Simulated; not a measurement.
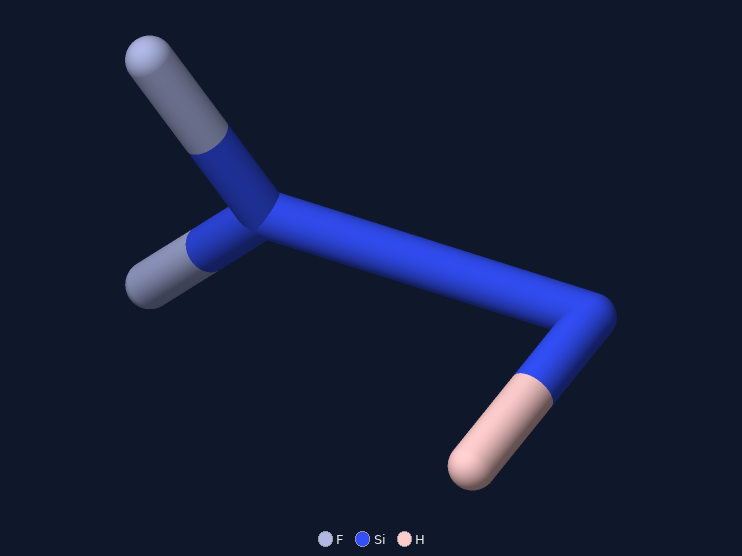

Simulated data, not a measurement (program: the program).

Stick drawing of a structure. Every bond is drawn as one stick, whatever its order.

State: charge +1, singlet.

Q: Which formula does it have?

A: F2HSi2(+), 5 atoms: 2 fluorine, 1 hydrogen and 2 silicon.

Q: How many sets of symmetry-equivalent atoms are there?

A: 4: 2 F, 1 Si, 1 Si, 1 H.

The PBE0-D4/def2-TZVP relaxation behind this (5 atoms in its input) needed 28 s of wall time on 2 threads of Intel Xeon 6975P-C. The host was shared, so the time is rough. The program was a development build.
